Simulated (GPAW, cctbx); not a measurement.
# How the k-point mesh changes the density of NbIr₃

NbIr₃ in the cubic space group Pm3̄m, a = 3.917 Å. Three structure factors of the conventional cell, by PBE in GPAW, with meshes from 2 × 2 × 2 to 6 × 6 × 6 at a cutoff of 450 eV. The cell and the atoms were relaxed with PBE first.

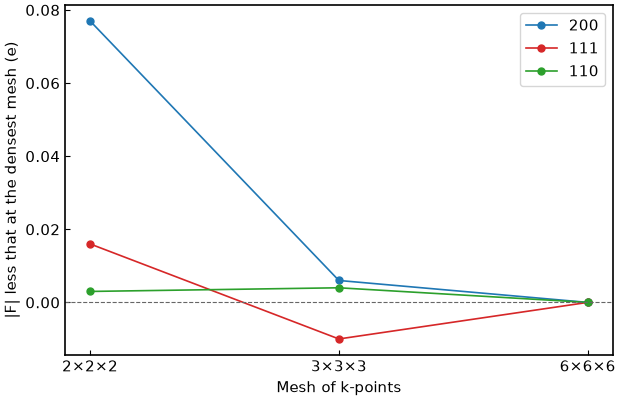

At 2 × 2 × 2 the worst of the three is off by 0.077 e from the last run. From 3 × 3 × 3 on, all three stay within 0.02 e of it. Bonding changes these structure factors by 0.46, 0.45 and 0.29 e.

Values given without a source come from calculations.

Run times and hardware (NbIr3), on shared hosts:

| program | run | level | atoms | k-mesh | cutoff | hardware | runs | wall time |
| --- | --- | --- | --- | --- | --- | --- | --- | --- |
| GPAW | SCF and density | PBE | 4 | 6×6×6 | 450 eV | 4 MPI ranks of Arm Neoverse N1 | 1 | 18 s |
| cctbx | structure factors | – | – | – | – | 1 thread of Arm Neoverse N1 | 2 | 0.4 to 0.43 s each |
| GPAW | SCF and density | PBE | 4 | 2×2×2 | 450 eV | 4 MPI ranks of Arm Neoverse N1 | 1 | 11 s |
| GPAW | SCF and density | PBE | 4 | 3×3×3 | 450 eV | 4 MPI ranks of Arm Neoverse N1 | 1 | 11 s |

Each time is that of one step. Some steps read the files of earlier runs, which need not all be listed here.
